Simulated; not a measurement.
**CdTe: single-point calculation**

The run: single-point calculation of CdTe (Fm-3m, 2 atoms in the cell). Method and program: DFT, PBE, plane waves, PAW, no spin polarisation.

The structure was built on a prototype by a generator. The geometry comes from this level: r2SCAN.

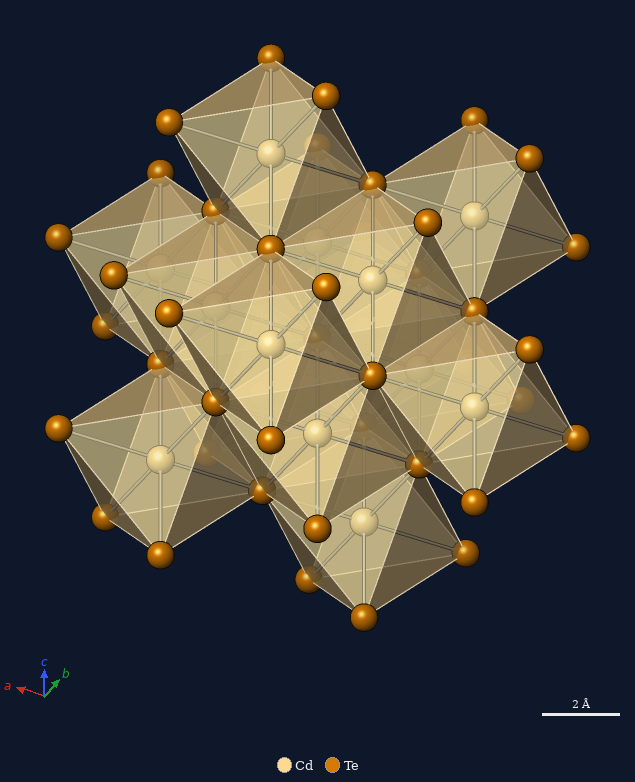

**Figure 1.** The structure (polyhedral view of the cell 4 times as large as that of the calculation, set on its symmetry axes, seen at an oblique angle; polyhedra are completed across the faces of the cell). An atom can appear more than once, as a periodic image.

Results in brief

| quantity | value |
| --- | --- |
| outcome | converged |
| space group (tolerance 0.01 Å) | Fm-3m (225) |
| electrons treated | 36 |
| free energy | −15234.9492 eV |
| Fermi energy | 10.273 eV |
| band gap | none (metallic) |
| pressure | 0.97 GPa |
| largest force (length of the vector) | under 0.001 eV/Å |
| hardware | 4 threads of Arm Neoverse N1, 98 GiB of memory available, shared host |
| wall time | 0.9 s (CPU time 2.4 s) |
| peak memory | 0.33 GiB |

Input
```yaml
crystal:
  lattice:
    - [0.0, 3.0443556749, 3.0443556749]
    - [3.0443556749, 0.0, 3.0443556749]
    - [3.0443556749, 3.0443556749, 0.0]
  atoms:
    - { symbol: Cd, position: [0.0, 0.0, 0.0] }
    - { symbol: Te, position: [0.5, 0.5, 0.5] }
kpoints:
  mp_grid: { grid: [6, 6, 6] }
hamiltonian:
  xc: pbe
scf:
  occupations: { method: fermi_dirac, width: 0.02 }
  n_extra_bands: 4
output:
  forces: true
  stress: true
  eigenvalues: true
```

Run as:
```bash
dft run input.yaml --threads 4 --pin off --max-ram 3686MiB --backend cpu --events-out ev --progress --plain --runs-dir out
```

Log
```
scf.n_extra_bands = 4 over 18 filled bands (N_el = 36.0): the run solves 22 bands
Engine: dft, aarch64-unknown-linux-gnu
Pseudopotentials: kind: paw
Pseudopotential: Cd, paw, valence charge 20, recommended cutoff 420 eV (normal), Cd.paw
Pseudopotential: Te, paw, valence charge 16, recommended cutoff 420 eV (normal), Te.paw
Functional definition: PBE
  parameter kappa = 0.804
  parameter beta = 0.06672455060314922
  exchange = pbe_x(kappa = kappa, mu = beta*pi^2/3)
  correlation = pbe_c(beta = beta)
Crystal: 2 atoms, lattice volume = 56.431 Å³
Basis set: ecut = 420 eV, 1067 PW (Γ), exchange–correlation on 60×60×60 points (8 copies of the dense FFT grid, shifted against one another)
Bands: 22, of which v1, the nominal top of the filled ones, is band 18 counted from 1 (17 counted from 0)
Symmetry: 48 space group operations
Space group: Fm-3m (ITA 225), of the structure as read, at distance tolerance 3.8e-5 Å
k-points: 16 of 216
Non-local potential: Cd, projectors of the file, l = 0: 3, l = 1: 2, l = 2: 2, l = 3: 1
Non-local potential: Te, projectors of the file, l = 0: 2, l = 1: 2, l = 2: 2, l = 3: 2
PAW form: soft (Blöchl's): semilocal exchange-correlation on the pseudo side does not see the compensation charge
PAW one-centre angular grid: Cd, 590 points (default); XC on 64 Gauss nodes
PAW one-centre angular grid: Te, 590 points (default); XC on 64 Gauss nodes
Initial density: superposition of atomic densities (neutral atoms: chi_scale 0, normalization atom), corrected by the library's trained network
Initial wavefunctions: pseudopotential atomic-orbital guess
Functional: x = pbe(κ = 0.804, μ = 0.2195149727645171), c = pbe(β = 0.06672455060314922)
SCF iter   1: F=—  HF=-15234.948791 eV  |F-HF|=—  |Δ(HF+E_count)|=         —  Δρ=7.53e-4  dr2=3.69e-4  ethr=1.77e-3  ⟨swp⟩=6.0  Hψ=1636  notcnv=0
preconditioner: auto → LDOS  [metal: Δε(μ)=0.014 eV  Ē_g=11.421 eV  σ=0.020 eV  W_gap=0.18  n_scr=14 (ndim 8)  ℏωp=21.0 eV  f_vac=0.026  D(μ)=2.08/eV (n_scr^D=14)  β→1.0]
SCF iter   2: F=—  HF=-15234.949169 eV  |F-HF|=—  |Δ(HF+E_count)|=   3.78e-4  Δρ=2.02e-4  dr2=2.85e-5  ethr=1.03e-6  ⟨swp⟩=3.9  Hψ=971  notcnv=0
SCF iter   3: F=—  HF=-15234.949163 eV  |F-HF|=—  |Δ(HF+E_count)|=   6.38e-6  Δρ=1.01e-4  dr2=3.76e-6  ethr=7.91e-8  ⟨swp⟩=2.0  Hψ=498  notcnv=0
SCF iter   4: F=—  HF=-15234.949162 eV  |F-HF|=—  |Δ(HF+E_count)|=   6.12e-7  Δρ=3.94e-5  dr2=5.84e-7  ethr=1.04e-8  ⟨swp⟩=2.0  Hψ=642  notcnv=0
iter 5 did not close the SCF: its close was put off for the readings that it lacked (scf_convergence_deferred on its scf_iter line)
SCF iter   5: F=-15234.949162 eV  HF=-15234.949162 eV  |F-HF|=1.37e-8  |Δ(HF+E_count)|=   2.02e-8  Δρ=5.44e-6  dr2=1.17e-8  ethr=1.62e-9  ⟨swp⟩=2.1  Hψ=615  notcnv=0
SCF iter   6: F=-15234.949162 eV  HF=-15234.949162 eV  |F-HF|=2.03e-9  |Δ(HF+E_count)|=   2.09e-8  Δρ=1.46e-6  dr2=7.32e-10  ethr=3.25e-11  ⟨swp⟩=2.6  Hψ=1387  notcnv=0
SCF 1 converged in 6 iterations: F = -15234.949162 eV  dr2 = 7.32e-10
  greatest PAW one-centre occupation: 1.000 electrons in one spin orbital (limit 2), on the Cd atom at site 0 (counted from 0), in its partial waves of l = 0
```

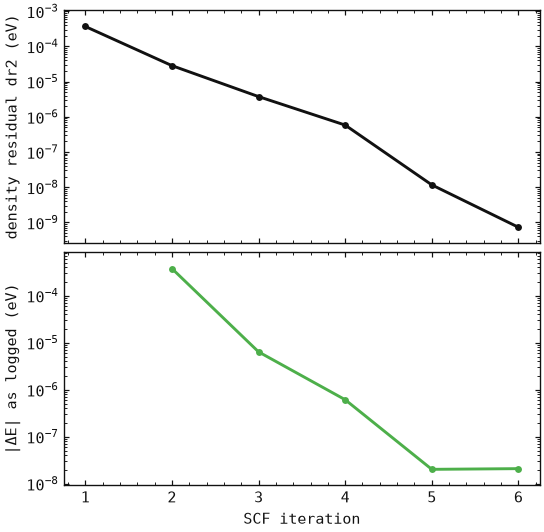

**Figure 2.** Convergence of the self-consistent field: density residual dr2 and size of the energy change against the SCF iteration. The residual falls at every step.

```
SCF converged after 6 iterations
Free energy (F): -15234.949162 eV
Harris-Foulkes:  -15234.949162 eV  (|F-HF|=2.03e-9)
Internal energy: -15234.946754 eV  (E = F + TS)
E sigma→0 (E₀):  -15234.947958 eV
Entropy (-TS):   -0.002408 eV (-1.204 meV/atom)
Fermi energy:    10.273323 eV
--- Per-component energies (eV) ---
  E_band       = -697.971505
  E_kinetic    = 685.280839
  E_local      = -4570.980034  (includes V_loc(G=0)·N_el)
  E_nonlocal   = -276.418988
  E_hartree    = 2355.473347
  E_xc         = -300.798908
  E_vxc        = -325.498523  (∫ρ·V_xc dr)
  E_paw        = -8746.271493  (= ΣΔE_a)
  E_vpaw       = -921.303160  (= ΣTr[D̂ρ^β])
  E_aug_tail   = -0.000189  (compensation charges beyond the density's cutoff)
  E_ewald      = -4381.231328
  E_smearing   = -0.002408  (= −TS)
  E_closure    = -0.000000  (closes the sum)
  Σ components = -15234.949162   (vs F -15234.949162, Δ=0.00e0)
--- Forces (eV/Å), atoms counted from 1 ---
  atom   1  Cd    -0.00000000     0.00000000     0.00000000
  atom   2  Te     0.00000000    -0.00000000     0.00000000
  max |Σ_I F_I| component: 2.81e-29 eV/Å
--- Stress (GPa, compression-positive) ---
        0.974666       0.000000       0.000000
        0.000000       0.974666      -0.000000
       -0.000000      -0.000000       0.974666
  P = ⅓ Tr σ = 0.9747 GPa (9.747 kbar)
--- Band table (eV; the first three rows and the last of 16) ---
  k-point 0: bands = ["-92.1721", "-53.2363", "-53.2363", "-53.2363", "-25.9624", "-25.9624", "-25.9571", "-25.9571", "-25.9571", "-1.4205", "1.8577", "1.8577", "1.8963", "1.8963", "1.8963", "9.7428", "9.7428", "9.7428", "10.5730", "17.3651", "17.3651", "17.3651"]
  k-point 1: bands = ["-92.1721", "-53.2364", "-53.2363", "-53.2363", "-25.9623", "-25.9623", "-25.9570", "-25.9569", "-25.9569", "-1.2015", "1.8215", "1.8215", "1.8869", "1.9150", "1.9150", "7.7545", "9.8305", "9.8305", "12.3025", "15.9333", "16.3158", "16.3158"]
  k-point 2: bands = ["-92.1721", "-53.2365", "-53.2363", "-53.2363", "-25.9621", "-25.9621", "-25.9567", "-25.9563", "-25.9563", "-0.6667", "1.7454", "1.7454", "1.8530", "1.9584", "1.9584", "5.8274", "10.0471", "10.0471", "13.0236", "14.7997", "14.7997", "15.1623"]
  k-point 15: bands = ["-92.1721", "-53.2365", "-53.2364", "-53.2364", "-25.9627", "-25.9616", "-25.9570", "-25.9558", "-25.9551", "-0.4803", "1.8249", "1.8644", "1.9576", "2.0200", "2.5835", "6.5086", "6.9615", "7.4973", "11.4632", "15.6584", "16.2310", "18.2647"]
```
